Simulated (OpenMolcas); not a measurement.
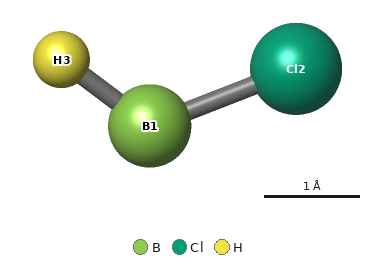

The input geometry (ball-and-stick view, seen on its broad side; atoms are numbered from 1 in the order of the input). Bond lengths as drawn: B–Cl 1.66 Å and B–H 1.17 Å.

Single-point calculation, with input and output: BHCl (part 1 of 2)

BHCl, multiplicity 2, SMILES [BH]Cl, computed with MRCI/STO-3G (OpenMolcas 26.06).

The geometry comes from this level: GFN2-xTB.

Input file
```
* BClH MRCI
>>> EXPORT MOLCAS_PRINT=2

&GATEWAY
  BASLIB=$CurrDir
  COORD=coord.xyz
  BASIS=STO-3G
  GROUP=NoSym

&SEWARD

&RASSCF
  FILEORB=$CurrDir/step2.RasOrb
  SPIN=2
  NACTEL=3 0 0
  INACTIVE=10
  RAS2=3
  ORBLISTING=Nothing
  ORBAPPEAR=Compact

&MOTRA
  LUMORB
  FROZEN=6

&GUGA
  ELECTRONS=11
  SPIN=2
  INACTIVE=4
  ACTIVE=3
  CIALL=1

&MRCI
  SDCI
```

File coord.xyz
```
3

B      0.065510    -0.473360    -0.022510
Cl     0.900690     0.828710     0.585190
H     -0.966200    -0.355340    -0.562680
```

Hardware: 1 thread of Arm Neoverse V1, 112 GiB of memory available, shared host.

Launched with:
```bash
export MOLCAS_MEM=1860
pymolcas step5.input > step5.log
```

What the program printed
```
--- Start Module: gateway ---

                                              &GATEWAY

                       available to each process: 1.9 GB of memory, 1 thread

 Basis Set     1 Label: B.STO-3G
 Basis set is read from library:.
 basistype.tbl is not found

 Basis Set     2 Label: CL.STO-3G
 Basis set is read from library:.
 basistype.tbl is not found

 Basis Set     3 Label: H.STO-3G
 Basis set is read from library:.
 basistype.tbl is not found

++    Symmetry information:
      ---------------------

                    Character Table for C1

                             E
                    a        1  x, y, xy, Rz, z, xz, Ry, yz, Rx, I
--

++    Basis set information:
      ----------------------

      Basis set label: B.STO-3G.........

      Electronic valence basis set:
      ------------------
      Associated Effective Charge   5.000000 au
      Associated Actual Charge      5.000000 au
      Nuclear Model: Point charge

      Shell  nPrim  nBasis  Cartesian Spherical Contaminant
         s       6       2        X
         p       3       1        X

      Basis set label: CL.STO-3G.........

      Electronic valence basis set:
      ------------------
      Associated Effective Charge  17.000000 au
      Associated Actual Charge     17.000000 au
      Nuclear Model: Point charge

      Shell  nPrim  nBasis  Cartesian Spherical Contaminant
         s       9       3        X
         p       6       2        X

      Basis set label: H.STO-3G.........

      Electronic valence basis set:
      ------------------
      Associated Effective Charge   1.000000 au
      Associated Actual Charge      1.000000 au
      Nuclear Model: Point charge

      Shell  nPrim  nBasis  Cartesian Spherical Contaminant
         s       3       1        X
--

++    Molecular structure info:
      -------------------------

                    ************************************************
                    **** Cartesian Coordinates / bohr, angstrom ****
                    ************************************************

     Center  Label                x              y              z                     x              y              z
        1      B1               0.123796      -0.894521      -0.042538              0.065510      -0.473360      -0.022510
        2      CL2              1.702057       1.566035       1.105849              0.900690       0.828710       0.585190
        3      H3              -1.825853      -0.671495      -1.063311             -0.966200      -0.355340      -0.562680

                    ***************************************
                    *    InterNuclear Distances / bohr    *
                    ***************************************

               1 B1            2 CL2           3 H3
    1 B1       0.000000
    2 CL2      3.140706        0.000000
    3 H3       2.211979        4.707223        0.000000

                    *******************************************
                    *    InterNuclear Distances / angstrom    *
                    *******************************************

               1 B1            2 CL2           3 H3
    1 B1       0.000000
    2 CL2      1.661990        0.000000
    3 H3       1.170529        2.490955        0.000000
--

            Nuclear Potential Energy             32.93586727 au

--- Stop Module: gateway /rc=_RC_ALL_IS_WELL_ ---

--- Start Module: seward ---

                                              &SEWARD

                       available to each process: 1.9 GB of memory, 1 thread

               SEWARD will generate:
                  Multipole Moment integrals up to order  2
                  Kinetic Energy integrals
                  Nuclear Attraction integrals (point charge)
                  One-Electron Hamiltonian integrals
                  Velocity integrals
                  Orbital angular momentum around (  1.2566   0.9415   0.7902 )
                  Velocity quadrupole around (  1.2566   0.9415   0.7902 )
                  Two-Electron Repulsion integrals

                   Integrals are discarded if absolute value <: 1.00E-14
                   Integral cutoff threshold is set to       <: 1.00E-16

            Nuclear Potential Energy             32.93586727 au

      Basis set specifications :
      Symmetry species         a
      Basis functions           15

--- Stop Module: seward /rc=_RC_ALL_IS_WELL_ ---

--- Start Module: rasscf ---

                                              &RASSCF

                       available to each process: 1.9 GB of memory, 1 thread

      Header of the ONEINT file:
      --------------------------

      OrdInt status: non-squared

      Cartesian coordinates in angstrom:
      -----------------------------------------------------
      No.  Label        X            Y            Z
      -----------------------------------------------------
       1   B1         0.06551000  -0.47336000  -0.02251000
       2   CL2        0.90069000   0.82871000   0.58519000
       3   H3        -0.96620000  -0.35534000  -0.56268000
      -----------------------------------------------------
      Nuclear repulsion energy =   32.93586727

++    Wave function specifications:
      -----------------------------

      Number of closed shell electrons          20
      Number of electrons in active shells       3
      Max number of holes in RAS1 space          0
      Max nr of electrons in RAS3 space          0
      Number of inactive orbitals               10
      Number of active orbitals                  3
      Number of secondary orbitals               2
      Spin quantum number                      0.5
      State symmetry                             1
--

++    Orbital specifications:
      -----------------------

      Symmetry species                           1
                                                 a
      Frozen orbitals                            0
      Inactive orbitals                         10
      Active orbitals                            3
      RAS1 orbitals                              0
      RAS2 orbitals                              3
      RAS3 orbitals                              0
      Secondary orbitals                         2
      Deleted orbitals                           0
      Number of basis functions                 15
--

++    CI expansion specifications:
      ----------------------------

      Number of CSFs                             8
      Number of determinants                     9
      Number of root(s) required                 1
      Root chosen for geometry opt.              1
      CI root used                               1

      highest root included in the CI            1
      max. size of the explicit Hamiltonian      8
--

++    Optimization specifications:
      ----------------------------

      RASSCF algorithm: Conventional
      Maximum number of macro iterations       200
      Maximum number of SX iterations          100
      Threshold for RASSCF energy            1.000E-08
      Threshold for max MO rotation          1.000E-01
      Threshold for max BLB element          1.000E-04
      Level shift parameter                  5.000E-01
      Make Quasi-Newton update
--

      The MO-coefficients are taken from the file:
      step2.RasOrb
      Title: RASSCF average (pseudo-natural) orbitals

      Total molecular charge    0.00

      ************************************************************************************************************************
      *                                            Wave function control section                                             *
      ************************************************************************************************************************

                                         RASSCF iterations: Energy and convergence statistics
                                         ----------------------------------------------------

          iter iter root      energy       change     param      element    value   shift minimum  type update hh:mm:ss
 Nr of preliminary CI iterations:   1
        1   1    3    1  -479.47275548    0.00E+00  -7.40E-06   10  13 1  2.19E-06   0.08   0.00    SX    NO    0:00:00
        2   1    3    1  -479.47275548   -1.52E-11  -3.86E-06   10  13 1  9.09E-07   0.08   0.00    SX    NO    0:00:00
        3   1    2    1  -479.47275548   -2.33E-12  -2.03E-06   10  13 1  4.36E-07   0.08   0.00    SX    NO    0:00:00
        4   1    2    1  -479.47275548   -5.68E-14  -1.04E-06   10  13 1  2.04E-07   0.08   0.00    SX    NO    0:00:00
      Convergence after  4 iterations
        5   1    2    1  -479.47275548   -2.84E-13  -1.04E-06   10  13 1  9.88E-08   0.08   0.00    SX    NO    0:00:00

      ************************************************************************************************************************
                                                      Wave function printout:
                       occupation of active orbitals, and spin coupling of open shells (u,d: Spin up or down)
      ************************************************************************************************************************

      Note: transformation to natural orbitals
      has been made, which may change the order of the CSFs.

      printout of CI-coefficients larger than  0.05 for root  1
      energy=    -479.472755
      conf/sym  111     Coeff  Weight
             1  2u0   0.99764 0.99528
             7  u02  -0.05179 0.00268

      Natural orbitals and occupation numbers for root  1
      sym 1:   1.993250   0.997323   0.009426

      ************************************************************************************************************************
      *                                                    Final results                                                     *
      ************************************************************************************************************************

++    Final optimization conditions:
      ------------------------------

      Average CI energy                            -479.47275548
      RASSCF energy for state  1                   -479.47275548
      Super-CI energy                                -0.00000000
      RASSCF energy change                           -0.00000000
      Max change in MO coefficients               7.681E-07
      Max non-diagonal density matrix element    -1.044E-06
      Maximum BLB matrix element                  9.883E-08
      (orbital pair  10,  13 in symmetry   1)
      Norm of electronic gradient            1.548E-07
--

      Final state energy(ies):
      ------------------------

::    RASSCF root number  1 Total energy:   -479.47275548
      Von Neumann Entropy (Root   1) =  0.54188

      Mulliken population analysis for root number:  1
      -----------------------------------------------

++    Molecular charges:
      ------------------

      Mulliken charges per centre
      ---------------------------

                B1      CL2     H3
      Total    4.7567 17.2036  1.0398

      N-E      0.2433 -0.2036 -0.0398

      Total electronic charge=   23.000000

      Total            charge=   -0.000000
--

      Expectation values of various properties for root number:  1
      -----------------------------------------------------------

++    Molecular properties:
      ---------------------

      Charge (e):
                      =   -0.0000
      Dipole Moment (debye):
      Origin of the operator (angstrom)=    0.6650    0.4982    0.4182
                   X= -5.9909E-01               Y= -1.0049E+00               Z= -4.4456E-01           Total=  1.2516E+00
      Quadrupole Moment (debye*angstrom):
      Origin of the operator (angstrom)=    0.6650    0.4982    0.4182
                  XX= -1.7622E+01              XY= -2.6216E-03              XZ= -7.1468E-01              YY= -1.7663E+01
                  YZ= -1.6848E-01              ZZ= -1.6698E+01
      In traceless form (debye*angstrom)
                  XX= -4.4160E-01              XY= -3.9324E-03              XZ= -1.0720E+00              YY= -5.0326E-01
                  YZ= -2.5272E-01              ZZ=  9.4486E-01
--

      Mulliken spin population analysis for root number:  1
      ---------------------------------------------------

++    Molecular charges:
      ------------------

      Mulliken spin population per centre
      ---------------------------

                B1      CL2     H3
      Total    0.9279  0.0500  0.0221

      Total electronic spin=    1.000000
--

      Average orbitals are written to the RASORB file
      Natural orbitals for root   1 are written to the RASORB.1 file
      Spin density orbitals for root   1 are written to the SPDORB.1 file

--- Stop Module: rasscf /rc=_RC_ALL_IS_WELL_ ---

--- Start Module: motra ---

                                               &MOTRA

                       available to each process: 1.9 GB of memory, 1 thread

      *** WARNING: Default frozen orbitals is overwritten by user input.
      *** Default values:   6

      Header of the integral files:

      Header of MO coefficients source file:
      * RASSCF average (pseudo-natural) orbitals

      Cartesian coordinates in angstrom:
      -----------------------------------------------------
      No.  Label        X            Y            Z
      -----------------------------------------------------
       1   B1         0.06551000  -0.47336000  -0.02251000
       2   CL2        0.90069000   0.82871000   0.58519000
       3   H3        -0.96620000  -0.35534000  -0.56268000
      -----------------------------------------------------
      Nuclear repulsion energy =   32.93586727

      Orbital specifications:
      -----------------------

      Symmetry species:              1
      Number of basis functions:    15
      Frozen orbitals:               6
      Deleted orbitals:              0
      Number of orbitals used:       9

       SYMMETRY  BASIS FUNCTIONS       ORBITALS      INTEGRALS   CPU(SEC)  I/O(SEC)
        1 1 1 1   15  15  15  15     9   9   9   9        1035       0.00      0.00

       TOTAL CPU TIME(SEC)    0.00TOTAL I/O TIME(SEC)    0.00

--- Stop Module: motra /rc=_RC_ALL_IS_WELL_ ---

--- Start Module: guga ---

                                               &GUGA

                       available to each process: 1.9 GB of memory, 1 thread
```

The OpenMolcas run behind this (3 atoms in its input) took 1.8 s (wall time) on one thread of Arm Neoverse V1. The machine was shared with other jobs, which can slow a run.
